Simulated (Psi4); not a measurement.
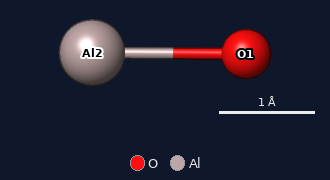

Fig. 1: The structure (ball-and-stick view, seen at a tilt; atoms are numbered from 1 in the order of the input). Sticks mark near contacts. Bond lengths as drawn: Al–O 1.62 Å.

Property calculation of AlO

AlO (oxoaluminum), multiplicity 2, computed with CASSCF/cc-pVDZ, ROHF (Psi4 1.11).

The geometry comes from this level: PBE0-D4/def2-TZVP.

### Input file (job.py)
```python
import psi4

psi4.set_memory(1600000000)
psi4.set_num_threads(1)
psi4.set_output_file('psi4.out', False)

m = psi4.geometry("""
0 2
O      0.000000     0.000000    -0.024920
Al     0.000000     0.000000     1.594970
units angstrom
symmetry c1
""")

psi4.set_options({
    'basis': 'cc-pVDZ',
    'reference': 'rohf',
    'puream': True,
    'scf_type': 'df',
    'restricted_docc': [8],
    'active': [5],
    'mcscf_type': 'df',
    'mcscf_maxiter': 80,
    'mcscf_r_convergence': 0.0001,
    'mcscf_e_convergence': 1e-06,
    'nat_orbs': True,
    'maxiter': 100,
})

e_tot, wfn = psi4.energy('casscf', return_wfn=True)
psi4.oeprop(wfn, 'DIPOLE', 'QUADRUPOLE', 'MULLIKEN_CHARGES', 'LOWDIN_CHARGES', title='CASSCF')
print('E =', round(e_tot, 9))
for k, v in sorted(psi4.core.scalar_variables().items()):
    print(f'{k:45s} {v:18.10f}')
```

Hardware: 1 thread of Intel Xeon @ 2.70GHz, 189 GiB of memory available, shared host.

Launch command:
```bash
python job.py
```

### The program's output
```
Psi4 1.11 release

   => Loading Basis Set <=

    Name: CC-PVDZ
    Role: ORBITAL
    Keyword: BASIS

         ---------------------------------------------------------
                                   SCF
                             ROHF Reference
                        1 Threads,   1525 MiB Core
         ---------------------------------------------------------

  ==> Geometry <==

    Molecular point group: c1
    Full point group: C_inf_v

    Geometry (in Angstrom), charge = 0, multiplicity = 2:

       Center              X                  Y                   Z               Mass
    ------------   -----------------  -----------------  -----------------  -----------------
         O            0.000000000000     0.000000000000    -1.017001665941    15.994914619570
         AL           0.000000000000     0.000000000000     0.602888334059    26.981538530000

  Running in c1 symmetry.

  Rotational constants: A = ************  B =      0.63975  C =      0.63975 [cm^-1]
  Rotational constants: A = ************  B =  19179.09385  C =  19179.09385 [MHz]
  Nuclear repulsion =   33.974177203192809

  Charge       = 0
  Multiplicity = 2
  Electrons    = 21
  Nalpha       = 11
  Nbeta        = 10

  ==> Algorithm <==

  SCF Algorithm Type is DF.
  DIIS enabled.
  MOM disabled.
  Fractional occupation disabled.
  Guess Type is SAD.
  Energy threshold   = 1.00e-08
  Density threshold  = 1.00e-08
  Integral threshold = 1.00e-12

  ==> Primary Basis <==

  Basis Set: CC-PVDZ
    Blend: CC-PVDZ
    Number of shells: 14
    Number of basis functions: 32
    Number of Cartesian functions: 34
    Spherical Harmonics?: true
    Max angular momentum: 2

   => Loading Basis Set <=

    Name: (CC-PVDZ AUX)
    Role: JKFIT
    Keyword: DF_BASIS_SCF

  ==> Integral Setup <==

  DFHelper Memory: AOs need 0.002 GiB; user supplied 1.118 GiB.
  SCF_SUBTYPE=INCORE selected. In-core MEM_DF algorithm will be used.
  Using in-core AOs.

  ==> MemDFJK: Density-Fitted J/K Matrices <==

    J tasked:                   Yes
    K tasked:                   Yes
    wK tasked:                   No
    Memory [MiB]:              1144
    Algorithm:                 Core
    Schwarz Cutoff:           1E-12
    Mask sparsity (%):       0.0000
    Fitting Condition:        1E-10

   => Auxiliary Basis Set <=

  Basis Set: (CC-PVDZ AUX)
    Blend: CC-PVDZ-JKFIT
    Number of shells: 60
    Number of basis functions: 182
    Number of Cartesian functions: 211
    Spherical Harmonics?: true
    Max angular momentum: 3

  Minimum eigenvalue in the overlap matrix is 2.5481084517E-02.
  Reciprocal condition number of the overlap matrix is 8.9507410656E-03.
    Using symmetric orthogonalization.

  ==> Pre-Iterations <==

  SCF Guess: Superposition of Atomic Densities via on-the-fly atomic UHF (no occupation information).

   -------------------------
    Irrep   Nso     Nmo
   -------------------------
     A         32      32
   -------------------------
    Total      32      32
   -------------------------

  ==> Iterations <==

                           Total Energy        Delta E     RMS |[F,P]|

   @DF-ROHF iter SAD:  -315.72080744789884   -3.15721e+02   0.00000e+00
   @DF-ROHF iter   1:  -316.45312797741377   -7.32321e-01   1.62641e-02 DIIS
   @DF-ROHF iter   2:  -315.67507270894976    7.78055e-01   3.42188e-02 DIIS
   @DF-ROHF iter   3:  -316.71233692045831   -1.03726e+00   1.65890e-03 DIIS
   @DF-ROHF iter   4:  -316.71685205032082   -4.51513e-03   4.04545e-04 DIIS
   @DF-ROHF iter   5:  -316.71736403687743   -5.11987e-04   1.92364e-04 DIIS
   @DF-ROHF iter   6:  -316.71745221053817   -8.81737e-05   1.12394e-04 DIIS
   @DF-ROHF iter   7:  -316.71746746148244   -1.52509e-05   3.69135e-05 DIIS
   @DF-ROHF iter   8:  -316.71746946702604   -2.00554e-06   1.41085e-05 DIIS
   @DF-ROHF iter   9:  -316.71747042205101   -9.55025e-07   7.84670e-06 DIIS
   @DF-ROHF iter  10:  -316.71747120105380   -7.79003e-07   1.00887e-06 DIIS
   @DF-ROHF iter  11:  -316.71747121142039   -1.03666e-08   1.33325e-07 DIIS
   @DF-ROHF iter  12:  -316.71747121154789   -1.27500e-10   2.82407e-08 DIIS
   @DF-ROHF iter  13:  -316.71747121155005   -2.16005e-12   1.60038e-09 DIIS
  Energy and wave function converged.

  ==> Post-Iterations <==

    Orbital Energies [Eh]
    ---------------------

    Doubly Occupied:

       1A    -58.514932     2A    -20.483092     3A     -4.931120
       4A     -3.242552     5A     -3.242552     6A     -3.241903
       7A     -1.161298     8A     -0.462231     9A     -0.398883
      10A     -0.398883

    Singly Occupied:

      11A     -0.210082

    Virtual:

      12A      0.059417    13A      0.059417    14A      0.148593
      15A      0.265048    16A      0.346697    17A      0.346697
      18A      0.402772    19A      0.402772    20A      0.427553
      21A      0.517133    22A      0.517133    23A      0.795817
      24A      1.423421    25A      1.423421    26A      1.424785
      27A      2.200501    28A      3.065000    29A      3.065000
      30A      3.121118    31A      3.121118    32A      3.285771

    Final Occupation by Irrep:
              A
    DOCC [    10 ]
    SOCC [     1 ]
    NA   [    11 ]
    NB   [    10 ]

  @DF-ROHF Final Energy:  -316.71747121155005

   => Energetics <=

    Nuclear Repulsion Energy =             33.9741772031928093
    One-Electron Energy =                -508.8340565244654954
    Two-Electron Energy =                 158.1424081097225951
    Total Energy =                       -316.7174712115501052

Computation Completed

Properties will be evaluated at   0.000000,   0.000000,   0.000000 [a0]

Properties computed using the SCF density matrix

 Multipole Moments:

 ------------------------------------------------------------------------------------
     Multipole            Electronic (a.u.)      Nuclear  (a.u.)        Total (a.u.)
 ------------------------------------------------------------------------------------

 L = 1.  Multiply by 2.5417464519 to convert [e a0] to [Debye]
 Dipole X            :         -0.0000000            0.0000000           -0.0000000
 Dipole Y            :          0.0000000            0.0000000            0.0000000
 Dipole Z            :          2.8378076           -0.5640171            2.2737905
 Magnitude           :                                                    2.2737905

 ------------------------------------------------------------------------------------

	total time  =          1 seconds =       0.02 minutes
  Constructing Basis Sets for MCSCF...

   => Loading Basis Set <=

    Name: (CC-PVDZ AUX)
    Role: JKFIT
    Keyword: DF_BASIS_SCF

         ---------------------------------------------------------
                Multi-Configurational Self-Consistent Field
                            (a 'D E T C I' module)

         ---------------------------------------------------------

Warning: iopen=0,opentype!=closed. Making iopen=1

   ==> Parameters <==

    EX LEVEL       =        5      H0 BLOCKSIZE  =     1000
    VAL EX LEVEL   =        0      H0 GUESS SIZE =     1000
    H0COUPLINGSIZE =        0      H0 COUPLING   =       NO
    MAXITER        =       12      NUM PRINT     =       20
    NUM ROOTS      =        1      ICORE         =        1
    PRINT LVL      =        1      FCI           =      YES
    R CONV         = 1.00e-07      MIXED         =      YES
    E CONV         = 1.00e-06      MIXED4        =      YES
    R4S            =       NO      REPL OTF      =       NO
    DIAG METHOD    =      SEM      FOLLOW ROOT   =        0
    PRECONDITIONER = DAVIDSON      UPDATE        = DAVIDSON
    S              =   0.5000      Ms0           =       NO
    GUESS VECTOR   =  H0BLOCK      OPENTYPE      = HIGHSPIN
    COLLAPSE SIZE  =        1      HD AVG        = EVANGELISTI
    MAX NUM VECS   =       13      REF SYM       =     AUTO
    IOPEN        =      YES

    EX ALLOW       =  1  1  1  1  1
    STATE AVERAGE  =  0(1.00)

   ==> CI Orbital and Space information <==

   ------------------------------------
               Space    Total     A
   ------------------------------------
                 Nso       32    32
                 Nmo       32    32
               Ndocc       10    10
               Nsocc        1     1
   ------------------------------------
               MCSCF Spaces
   ------------------------------------
         Frozen DOCC        0     0
     Restricted DOCC        8     8
              Active        5     5
     Restricted UOCC       19    19
         Frozen UOCC        0     0
   ------------------------------------

   ==> Setting up CI strings <==

    There are 10 alpha and 10 beta strings
    The CI space requires 100 (1.00E+02) determinants and 1 blocks

   ==> Setting up DF-MCSCF integrals <==

  DFHelper Memory: AOs need 0.002 GiB; user supplied 1.192 GiB.
  SCF_SUBTYPE=INCORE selected. In-core MEM_DF algorithm will be used.
  Using in-core AOs.

  ==> MemDFJK: Density-Fitted J/K Matrices <==

    J tasked:                   Yes
    K tasked:                   Yes
    wK tasked:                   No
    Memory [MiB]:              1220
    Algorithm:                 Core
    Schwarz Cutoff:           1E-12
    Mask sparsity (%):       0.0000
    Fitting Condition:        1E-10

   => Auxiliary Basis Set <=

  Basis Set: (CC-PVDZ AUX)
    Blend: CC-PVDZ-JKFIT
    Number of shells: 60
    Number of basis functions: 182
    Number of Cartesian functions: 211
    Spherical Harmonics?: true
    Max angular momentum: 3

  DFHelper Memory: AOs need 0.002 GiB; user supplied 1.192 GiB.
  SCF_SUBTYPE=INCORE selected. In-core MEM_DF algorithm will be used.
  Using in-core AOs.

   ==> Starting DF-MCSCF iterations <==

           Iter         Total Energy       Delta E   Orb RMS    CI RMS  NCI NORB
   @DF-MCSCF  1:   -316.729732259635   -1.2261e-02  8.95e-03  8.89e-14    1    1  Initial CI
   @DF-MCSCF  2:   -316.774896473075   -4.5164e-02  9.24e-03  4.34e-06    7    1  TS
   @DF-MCSCF  3:   -316.781673085663   -6.7766e-03  4.31e-03  4.20e-06    6    1  TS
   @DF-MCSCF  4:   -316.783518011345   -1.8449e-03  2.37e-03  9.04e-07    6    1  TS, DIIS
   @DF-MCSCF  5:   -316.784156907086   -6.3890e-04  1.36e-03  9.63e-07    6    1  TS, DIIS
   @DF-MCSCF  6:   -316.784511196398   -3.5429e-04  3.93e-04  8.54e-07    6    1  TS, DIIS
   @DF-MCSCF  7:   -316.784524685410   -1.3489e-05  1.51e-04  6.49e-08    6    1  TS, DIIS
   @DF-MCSCF  8:   -316.784526864426   -2.1790e-06  3.75e-05  5.44e-08    6    1  TS, DIIS
   @DF-MCSCF  9:   -316.784527087803   -2.2338e-07  3.72e-05  1.38e-08    6    1  TS, DIIS

          @DF-MCSCF has converged!

   @DF-MCSCF Final Energy: -316.784527087803326

   Computing CI Natural Orbitals

   ==> Starting CI iterations <==

    H0 Block Eigenvalue = -316.78452709

    Simultaneous Expansion Method (Block Davidson Method)
    Using 1 initial trial vectors

     Iter   Root       Total Energy       Delta E      C RMS

   @CI  0:     0   -316.784527087803   -6.4062E+00   2.3622E-13
    Warning: Norm of correction (root 0) is < 1.0E-13
   @CI  1:     0   -316.784527087803   0.0000E+00   8.6526E-14 c

   ==> Energetics <==

    SCF energy =         -316.717471211550105
    Total MCSCF energy = -316.784527087803326

   ==> MCSCF root 0 information <==

    MCSCF Root 0 energy =  -316.784527087803326

   Active Space Natural occupation numbers:

         A   1.949532         A   1.949532         A   1.000000
         A   0.050468         A   0.050468

   The 20 most important determinants:

    *   1   -0.974681  (    0,    0)  9AX 10AX 11AA
    *   2   -0.115125  (    2,    3)  9AX 11AA 12AX
    *   3   -0.115125  (    6,    7)  10AX 11AA 13AX
    *   4   -0.080066  (    2,    7)  9AA 10AB 11AA 12AA 13AB
    *   5   -0.080066  (    6,    3)  9AB 10AA 11AA 12AB 13AA
    *   6    0.060536  (    9,    0)  9AB 10AB 11AA 12AA 13AA
    *   7    0.057883  (    0,    9)  9AA 10AA 11AA 12AB 13AB
    *   8   -0.028556  (    9,    9)  11AA 12AX 13AX
    *   9   -0.020856  (    5,    4)  9AA 10AB 11AA 12AB 13AA
    *  10   -0.020856  (    3,    6)  9AB 10AA 11AA 12AA 13AB
    *  11   -0.018914  (    4,    2)  9AA 10AX 11AB 13AA
    *  12   -0.018914  (    1,    1)  9AX 10AA 11AB 12AA
    *  13   -0.014204  (    3,    4)  10AX 11AA 12AX
    *  14   -0.014204  (    5,    6)  9AX 11AA 13AX
    *  15   -0.012666  (    2,    0)  9AX 10AB 11AA 12AA
    *  16   -0.012666  (    6,    0)  9AB 10AX 11AA 13AA
    *  17   -0.011366  (    2,    9)  9AA 11AA 12AX 13AB
    *  18   -0.011366  (    6,    9)  10AA 11AA 12AB 13AX
    *  19    0.008806  (    9,    3)  9AB 11AA 12AX 13AA
    *  20    0.008806  (    9,    7)  10AB 11AA 12AA 13AX

Properties will be evaluated at   0.000000,   0.000000,   0.000000 [a0]

Properties computed using the CASSCF density matrix

 Multipole Moments:

 ------------------------------------------------------------------------------------
     Multipole            Electronic (a.u.)      Nuclear  (a.u.)        Total (a.u.)
 ------------------------------------------------------------------------------------

 L = 1.  Multiply by 2.5417464519 to convert [e a0] to [Debye]
 Dipole X            :         -0.0000000            0.0000000           -0.0000000
 Dipole Y            :         -0.0000000            0.0000000           -0.0000000
 Dipole Z            :          2.6310463           -0.5640171            2.0670293
 Magnitude           :                                                    2.0670293

 ------------------------------------------------------------------------------------

Properties will be evaluated at   0.000000,   0.000000,   0.000000 [a0]

Properties computed using the CASSCF density matrix

 Multipole Moments:

 ------------------------------------------------------------------------------------
     Multipole            Electronic (a.u.)      Nuclear  (a.u.)        Total (a.u.)
 ------------------------------------------------------------------------------------

 L = 1.  Multiply by 2.5417464519 to convert [e a0] to [Debye]
 Dipole X            :         -0.0000000            0.0000000           -0.0000000
 Dipole Y            :         -0.0000000            0.0000000           -0.0000000
 Dipole Z            :          2.6310463           -0.5640171            2.0670293
 Magnitude           :                                                    2.0670293

 L = 2.  Multiply by 1.3450342976 to convert [e a0^2] to [Debye ang]
 Quadrupole XX       :        -11.9893129            0.0000000          -11.9893129
 Quadrupole XY       :         -0.0000000            0.0000000           -0.0000000
 Quadrupole XZ       :          0.0000000            0.0000000            0.0000000
 Quadrupole YY       :        -11.9893129            0.0000000          -11.9893129
 Quadrupole YZ       :          0.0000000            0.0000000            0.0000000
 Quadrupole ZZ       :        -60.6535766           46.4220771          -14.2314995
 Traceless XX        :         16.2214212          -15.4740257            0.7473955
 Traceless YY        :         16.2214212          -15.4740257            0.7473955
 Traceless ZZ        :        -32.4428425           30.9480514           -1.4947910

 ------------------------------------------------------------------------------------
  Mulliken Charges: (a.u.)
   Center  Symbol    Alpha    Beta     Spin     Total
       1     O     4.31184  4.26839  0.04346 -0.58023
       2    AL     6.68816  5.73161  0.95654  0.58023

   Total alpha = 11.00000, Total beta = 10.00000, Total charge =  0.00000

  Lowdin Charges: (a.u.)
   Center  Symbol    Alpha    Beta     Spin     Total
       1     O     4.17760  4.13060  0.04701 -0.30820
       2    AL     6.82240  5.86940  0.95299  0.30820

  Total alpha = 11.00000, Total beta = 10.00000, Total charge =  0.00000
```

### Standard output
```
E = -316.784527088
CI CORRELATION ENERGY                              -0.0670558763
CI ROOT 0 CORRELATION ENERGY                       -0.0670558763
CI ROOT 0 TOTAL ENERGY                           -316.7845270878
CI TOTAL ENERGY                                  -316.7845270878
CURRENT CORRELATION ENERGY                         -0.0670558763
CURRENT ENERGY                                   -316.7845270878
CURRENT REFERENCE ENERGY                         -316.7174712116
DD SOLVATION ENERGY                                 0.0000000000
DETCI AVG DVEC NORM                                 0.0000000000
FCI CORRELATION ENERGY                             -0.0670558763
FCI TOTAL ENERGY                                 -316.7845270878
HF KINETIC ENERGY                                 316.6867210203
HF POTENTIAL ENERGY                              -633.4041922319
HF TOTAL ENERGY                                  -316.7174712116
HF VIRIAL RATIO                                     2.0000970997
MCSCF TOTAL ENERGY                               -316.7845270878
NUCLEAR REPULSION ENERGY                           33.9741772032
ONE-ELECTRON ENERGY                              -508.8340565245
PCM POLARIZATION ENERGY                             0.0000000000
PE ENERGY                                           0.0000000000
SCF ITERATION ENERGY                             -316.7174712116
SCF ITERATIONS                                     13.0000000000
SCF TOTAL ENERGY                                 -316.7174712116
TWO-ELECTRON ENERGY                               158.1424081097
```

### Results in brief

| quantity | value |
| --- | --- |
| outcome | converged |
| total energy | −316.784527 hartree |
| SCF energy | −316.717471 hartree |
| CASSCF energy | −316.784527 hartree |
| correlation energy | −0.067056 hartree |
| basis functions | 32 |
| wall time | 3.9 s |
| peak memory | 0.22 GiB |

### Notes

The record of the run, not the program, notes: active space taken by orbital order; may be a local solution.
